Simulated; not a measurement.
# NdAs3Pb2: a trial structure relaxed

Where does this trial cell of NdAs3Pb2 go when cell and atoms are let free?

Method: DFT PBE, scalar-relativistic, plane waves, PAW; 4f electrons in the core of a trivalent norm-conserving potential.

## (1) The starting structure

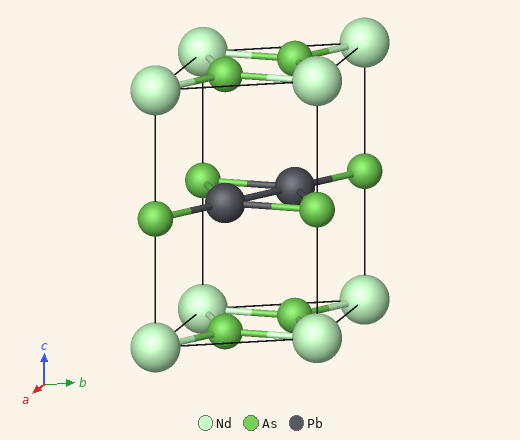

The starting structure, seen slightly off an axis (neodymium light green, arsenic green, lead dark grey). Atoms on the faces are drawn again on the opposite ones.

Structure file:

```
Nd As Pb
1.0
     4.93461    0.00000    0.00000
    -2.46731    4.27350    0.00000
     0.00000    0.00000    7.86652
Nd As Pb
1 3 2
Direct
  0.00000 0.00000 0.00000
  0.33333 0.66667 0.00000
  0.66667 0.33333 0.00000
  0.00000 0.00000 0.50000
  0.33333 0.66667 0.50000
  0.66667 0.33333 0.50000
```

Recipe of the guess: random cell by space group and Wyckoff sites (P6/mmm, No. 191). Lengths come from tabulated atomic sizes and are only a guess.

## (2) A first look at the guess

input.yaml reads:

```yaml
crystal:
  lattice:
    - [4.93461256, 0.0, 0.0]
    - [-2.46730628, 4.27349984, 0.0]
    - [0.0, 0.0, 7.86651808]
  atoms:
    - { symbol: Nd, position: [0.0, 0.0, 0.0] }
    - { symbol: As, position: [0.33333333, 0.66666667, 0.0] }
    - { symbol: As, position: [0.66666667, 0.33333333, 0.0] }
    - { symbol: As, position: [0.0, 0.0, 0.5] }
    - { symbol: Pb, position: [0.33333333, 0.66666667, 0.5] }
    - { symbol: Pb, position: [0.66666667, 0.33333333, 0.5] }
basis:
  ecutwfc: 660
kpoints:
  mp_grid: { grid: [6, 6, 2] }
hamiltonian:
  xc: pbe
  pseudopotentials:
    kind: paw
    paw: { Nd: "pseudopotentials/pbe/nc/lanthanide_3plus/Nd.nc.paw" }
scf:
  occupations: { method: gaussian, width: 0.1 }
  lower_state_search: "off"
output:
  forces: true
  stress: true
  eigenvalues: true
```

Command:

```console
$ dft run input.yaml --threads 1 --pin off --max-ram 2560MiB --backend cpu --events-out ev --progress --plain --runs-dir out
```

Log, cut to the lines that bear on the results:

```text
Warning: RAYON_NUM_THREADS=1 ignored (pool sized by the plan → 1); use --threads N
Nd: read from a norm-conserving record beside PAW files; such a site has no one-centre terms, and under a hybrid no exact exchange with its core (scaled_semilocal), whatever hamiltonian.pseudopotentials.frozen_core_exchange says
[...]
Pseudopotentials: kind: paw
Pseudopotential: Nd, nc, valence charge 11, recommended cutoff 653.07327 eV (normal), <dir>
Pseudopotential: As, paw, valence charge 15, recommended cutoff 420 eV (normal), As.paw
Pseudopotential: Pb, paw, valence charge 14, recommended cutoff 420 eV (normal), Pb.paw
Functional definition: PBE
[...]
Crystal: 6 atoms, lattice volume = 165.890 Å³
[...]
SCF converged after 12 iterations
Free energy (F): -39418.997918 eV
[...]
E sigma→0 (E₀):  -39418.989768 eV
Entropy (-TS):   -0.016299 eV (-2.717 meV/atom)
Fermi energy:    9.921270 eV
[...]
--- Forces (eV/Å), atoms counted from 1 ---
  atom   1  Nd     0.00000000     0.00000000     0.00000000
  atom   2  As     0.00000000     0.00000000     0.00000000
  atom   3  As     0.00000000    -0.00000000     0.00000000
  atom   4  As     0.00000000    -0.00000000     0.00000000
  atom   5  Pb     0.00000000     0.00000000     0.00000000
  atom   6  Pb    -0.00000000     0.00000000     0.00000000
[...]
--- Stress (GPa, compression-positive) ---
       22.654582      -0.000000       0.000000
        0.000000      22.654582       0.000000
        0.000000       0.000000      -5.500111
  P = ⅓ Tr σ = 13.2697 GPa (132.697 kbar)
--- Band table (eV; the first three rows and the last of 14) ---
[...]
```

It took 24 s on 1 thread of Arm Neoverse V1, shared host; peak memory 0.55 GiB.

From the probe: pressure 13.3 GPa, largest force 0.00 eV/Å, gap on this mesh none (metal). A cheap, loose relaxation comes first.

(Continued in part 2 of 3.)
